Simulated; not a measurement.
# Na on the Os(0001) surface

Na atoms on one face of an Os(0001) slab of four planes, one for every four atoms of the outermost plane. The atoms were relaxed with PBE. Deeper planes are drawn paler.

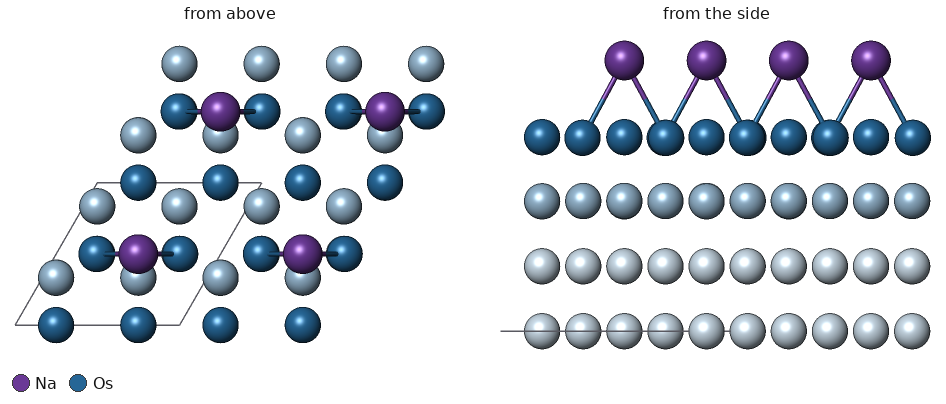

Each Na sits on a bridge between two atoms, 2.57 Å above the outermost plane of Os, with Na–Os distances of 2.93 Å. Whether another site would be lower in energy isn't told by this run.

Run time: 7.1 min on 4 threads of Arm Neoverse V1, shared host (relaxation of atoms and DOS, PBE, NaOs16, 17 atoms, k-mesh 7×7×1, cutoff 420 eV).
